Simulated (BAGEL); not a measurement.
# BHBr (SMILES [BH]Br): levels of theory compared

Wanted: a comparison of 4 runs (UHF/STO-3G, UHF/3-21G, UHF/def2-TZVPPD, NEVPT2(11,9)/6-31G*) of BHBr. 

Program for the calculation: BAGEL 1.2.2.

24 further runs of the same task are left out: 24 set aside as unsound or not needed.

### 1 The structure to begin with

The species is BHBr (3 atoms), meant as a doublet with charge 0. SMILES: `[BH]Br`. One bond was lengthened or shortened from a relaxed shape.

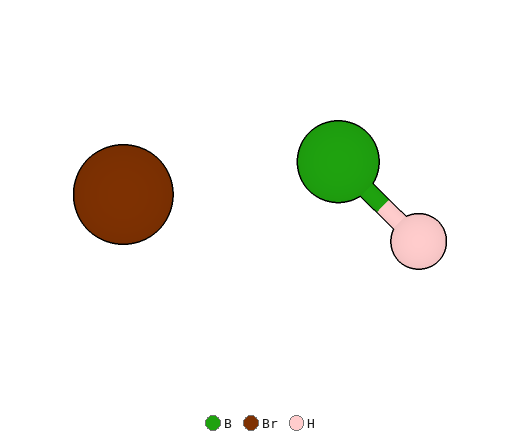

Viewed from a chosen angle; boron green, bromine brown, hydrogen pink.

### 2 A single-point energy at UHF/STO-3G (density fitting with qzvpp-jkfit) (run 1)

File job.json:

```json
{ "bagel" : [

{
  "title" : "molecule",
  "basis" : "sto-3g",
  "df_basis" : "qzvpp-jkfit",
  "angstrom" : "true",
  "geometry" : [
    { "atom" : "B", "xyz" : [   -0.477172,   -0.848879,   -0.363364 ] },
    { "atom" : "Br", "xyz" : [    1.181000,    0.563200,    0.709800 ] },
    { "atom" : "H", "xyz" : [   -1.480072,   -0.430879,   -0.854964 ] }
  ]
},
{ "title" : "uhf", "nopen" : 1 },
{ "title" : "print", "file" : "orbitals.molden", "orbitals" : "true" }

]}
```

Started as:

```sh
$ BAGEL_NUM_THREADS=1 BAGEL job.json > job.out
```

The log of the run:

```text
* using 1 threads per process

  ===============================================================
  ===============================================================

  *** Geometry ***

  { "atom" : "B", "xyz" : [     -0.901724,     -1.604149,     -0.686658 ] },
  { "atom" : "Br", "xyz" : [      2.231767,      1.064294,      1.341328 ] },
  { "atom" : "H", "xyz" : [     -2.796931,     -0.814243,     -1.615648 ] },

  Number of auxiliary basis functions:      359

  Since a DF basis is specified, we compute 2- and 3-index integrals:
    o Being stored without compression. Storage requirement is 0.002 GB

  Number of basis functions:       24
  Number of electrons      :       41

    * METHOD: MOLECULE                             0.10

  *** Open-shell HF ***

  === Nuclear Repulsion ===
    46.0704031291

      * DIIS with orbital gradients will be used.

  === UHF iteration (sto-3g) ===
      0      -2569.35804622          0.02782407           0.02
      1      -2569.45465374          0.01018247           0.02
      2      -2569.46901628          0.00467758           0.02
      3      -2569.47328935          0.00257716           0.02
      4      -2569.47557695          0.00078034           0.02
      5      -2569.47582882          0.00023730           0.02
      6      -2569.47585311          0.00008379           0.02
      7      -2569.47585499          0.00002210           0.02
      8      -2569.47585551          0.00001090           0.02
      9      -2569.47585592          0.00000783           0.02
     10      -2569.47585653          0.00000539           0.02
     11      -2569.47585727          0.00000253           0.02
     12      -2569.47585742          0.00000096           0.02
     13      -2569.47585742          0.00000048           0.03
     14      -2569.47585742          0.00000010           0.02
     15      -2569.47585742          0.00000002           0.02
     16      -2569.47585742          0.00000001           0.02
     17      -2569.47585742          0.00000001           0.02
    * SCF iteration converged.

    * S^2 (UHF) is 0.7607

    * Permanent dipole moment:
           (    0.854883,     0.675420,     0.546768) a.u.

    * METHOD: UHF                                  0.46

    * METHOD: PRINT                                0.00

  ===============================================================
```

Wall time 0.83 s (1 thread of Intel Xeon Platinum 8259CL at 2.50GHz (Skylake/Cascade Lake), shared host).

### 3 A single-point energy at UHF/3-21G (density fitting with qzvpp-jkfit) (run 2)

File calc.json:

```json
{ "bagel": [

{
  "title": "molecule",
  "basis": "3-21g",
  "df_basis": "qzvpp-jkfit",
  "angstrom": true,
  "geometry": [
    { "atom": "B", "xyz": [      -0.477172,      -0.848879,      -0.363364 ] },
    { "atom": "Br", "xyz": [       1.181000,       0.563200,       0.709800 ] },
    { "atom": "H", "xyz": [      -1.480072,      -0.430879,      -0.854964 ] }
  ]
},

{
  "title": "uhf",
  "charge": 0,
  "nopen": 1
},

{
  "title": "print",
  "file": "orbitals.molden",
  "orbitals": true
}

]}
```

Started as:

```sh
$ BAGEL_NUM_THREADS=1 BAGEL calc.json > calc.out
```

The log of the run:

```text
* using 1 threads per process

  ===============================================================
  ===============================================================

  *** Geometry ***

  { "atom" : "B", "xyz" : [     -0.901724,     -1.604149,     -0.686658 ] },
  { "atom" : "Br", "xyz" : [      2.231767,      1.064294,      1.341328 ] },
  { "atom" : "H", "xyz" : [     -2.796931,     -0.814243,     -1.615648 ] },

  Number of auxiliary basis functions:      359

  Since a DF basis is specified, we compute 2- and 3-index integrals:
    o Being stored without compression. Storage requirement is 0.003 GB

  Number of basis functions:       33
  Number of electrons      :       41

    * METHOD: MOLECULE                             0.10

  *** Open-shell HF ***

  === Nuclear Repulsion ===
    46.0704031291

      * DIIS with orbital gradients will be used.

  === UHF iteration (3-21g) ===
      0      -2584.98946122          0.03174660           0.03
      1      -2585.05882871          0.01586216           0.03
      2      -2585.07440669          0.00666557           0.03
      3      -2585.07809956          0.00278433           0.03
      4      -2585.07982226          0.00076412           0.03
      5      -2585.08004704          0.00031386           0.03
      6      -2585.08009502          0.00007658           0.03
      7      -2585.08009854          0.00002236           0.03
      8      -2585.08009929          0.00001417           0.03
      9      -2585.08009965          0.00001292           0.03
     10      -2585.08010010          0.00001008           0.03
     11      -2585.08010065          0.00000454           0.03
     12      -2585.08010076          0.00000149           0.03
     13      -2585.08010078          0.00000076           0.03
     14      -2585.08010078          0.00000037           0.03
     15      -2585.08010078          0.00000006           0.03
     16      -2585.08010078          0.00000003           0.03
     17      -2585.08010078          0.00000001           0.03
     18      -2585.08010078          0.00000000           0.03
    * SCF iteration converged.

    * S^2 (UHF) is 0.7556

    * Permanent dipole moment:
           (    0.970505,     0.584654,     0.598172) a.u.

    * METHOD: UHF                                  0.67

    * METHOD: PRINT                                0.00

  ===============================================================
```

It took 1 s on 1 thread of Intel Xeon Platinum 8259CL at 2.50GHz (Skylake/Cascade Lake), shared host.

Run 3 isn't shown in full; the table further down has it.

### 4 The energy at NEVPT2(11,9)/6-31G(d) (density fitting with qzvpp-jkfit, spherical functions) (run 4)

File input.json:

```json
{ "bagel" : [

{
  "title" : "molecule",
  "basis" : "6-31gs.json",
  "df_basis" : "qzvpp-jkfit",
  "angstrom" : true,
  "geometry" : [
    { "atom" : "B", "xyz" : [      -0.477172,      -0.848879,      -0.363364 ] },
    { "atom" : "Br", "xyz" : [       1.181000,       0.563200,       0.709800 ] },
    { "atom" : "H", "xyz" : [      -1.480072,      -0.430879,      -0.854964 ] }
  ]
},

{ "title" : "hf", "charge" : 1 },

{ "title" : "casscf", "nstate" : 1, "nact" : 9, "nclosed" : 15, "nspin" : 1, "maxiter" : 200, "natocc" : true },

{ "title" : "nevpt2", "nstate" : 1, "nact" : 9, "nclosed" : 15, "nspin" : 1, "maxiter" : 200, "natocc" : true, "ncore" : 10 }

]}
```

The basis set 6-31G* is read from a file made from the Basis Set Exchange's data (not shown).

Started as:

```sh
$ BAGEL_NUM_THREADS=1 BAGEL input.json > input.out
```

The log of the run:

```text
* using 1 threads per process

  ===============================================================
  ===============================================================

  *** Geometry ***

  { "atom" : "B", "xyz" : [     -0.901724,     -1.604149,     -0.686658 ] },
  { "atom" : "Br", "xyz" : [      2.231767,      1.064294,      1.341328 ] },
  { "atom" : "H", "xyz" : [     -2.796931,     -0.814243,     -1.615648 ] },

  Number of auxiliary basis functions:      359

  Since a DF basis is specified, we compute 2- and 3-index integrals:
    o Being stored without compression. Storage requirement is 0.007 GB

  Number of basis functions:       48
  Number of electrons      :       41

    * METHOD: MOLECULE                             0.15

  *** RHF ***

  === Nuclear Repulsion ===
    46.0704031291

      * DIIS with orbital gradients will be used.

  === RHF iteration (6-31gs.json) ===
      0      -2596.74878355          0.01894621           0.02
      1      -2596.75985382          0.02361057           0.02
      2      -2596.90474662          0.00332191           0.02
[... 16 lines of this table left out ...]
     19      -2596.91520896          0.00000001           0.02
    * SCF iteration converged.

    * Permanent dipole moment:
           (    2.198184,     1.840798,     1.418802) a.u.

    * METHOD: HF                                   0.61

  ---------------------------
      CASSCF calculation
  ---------------------------

    * nstate   :      1
    * nclosed  :     15
    * nact     :      9
    * nvirt    :     24
  === CASSCF iteration (6-31gs.json) ===

    * Using the second-order algorithm

      0  0     -2597.29493247     1.20e-02      0.31

      1  0     -2597.31965453     1.12e-03      0.26
[... 129 lines of this table left out ...]
     66  0     -2597.32389022     9.05e-09      0.25

    * Second-order optimization converged. *

     guess   0:   closed 11111....            open .....1...

  === FCI iteration ===

      0  0     -2597.27046985     2.40e-03      0.01
      1  0     -2597.31409589     1.13e-03      0.01
      2  0     -2597.32266544     4.21e-04      0.01
[... 16 lines of this table left out ...]
     19  0 *   -2597.32389022     6.85e-11      0.01

     * ci vector, state   0, <S^2> = 0.7500
       22222a...    -0.9713253674
       2222.a2..    -0.1227727130
       222.2a..2    -0.0745484518
       2222.2a..     0.0646967037
       22b2aaba.    -0.0555453953

    * METHOD: CASSCF                              16.76

    * freezing 10 orbitals

  === DF-NEVPT2 calculation ===

    * 3-index integral transformation done
    * assembly done

      NEVPT2 correlation energy:   -0.2518825650      0.08

          (+0)     -0.1287856908
          (+0)'    -0.0016427723
          (+1)     -0.0012395545
          (+1)'    -0.0000359102
          (+2)     -0.0000253519
          (-1)     -0.0065128066
          (-1)'    -0.0410898773
          (-2)     -0.0725506013

      NEVPT2 total energy:       -2597.5757727815

    * METHOD: NEVPT2                              36.42

  ===============================================================
```

Wall time 54 s (1 thread of Intel Xeon Platinum 8259CL at 2.50GHz (Skylake/Cascade Lake), shared host); peak memory 1.4 GiB.

### 5 Overview of the runs

```tsv
run	level	iteration cap	active rule	energy (Eh)	dipole moment (D)	⟨S²⟩	wall time
1	UHF/STO-3G (density fitting with qzvpp-jkfit)	–	–	-2569.475857	3.10	0.761	0.83 s
2	UHF/3-21G (density fitting with qzvpp-jkfit)	–	–	-2585.080101	3.26	0.756	1 s
3	UHF/def2-TZVPPD (density fitting with qzvpp-jkfit)	–	–	-2597.599791	3.43	0.762	4.2 s
4	NEVPT2(11,9)/6-31G* (density fitting with qzvpp-jkfit, spherical functions)	200	valence	-2597.575773	–	–	54 s
```

### 6 Outcome

```
           quantity           value
run 4: total energy  -2597.57577 Eh
```

What this shows: Over runs 1, 2, 3 the dipole moment (its size) runs from 3.10 D (UHF/STO-3G) to 3.43 D (UHF/def2-TZVPPD). In run 1 the basis is minimal, so the values are rough. All runs together took 60 s, the longest 54 s.
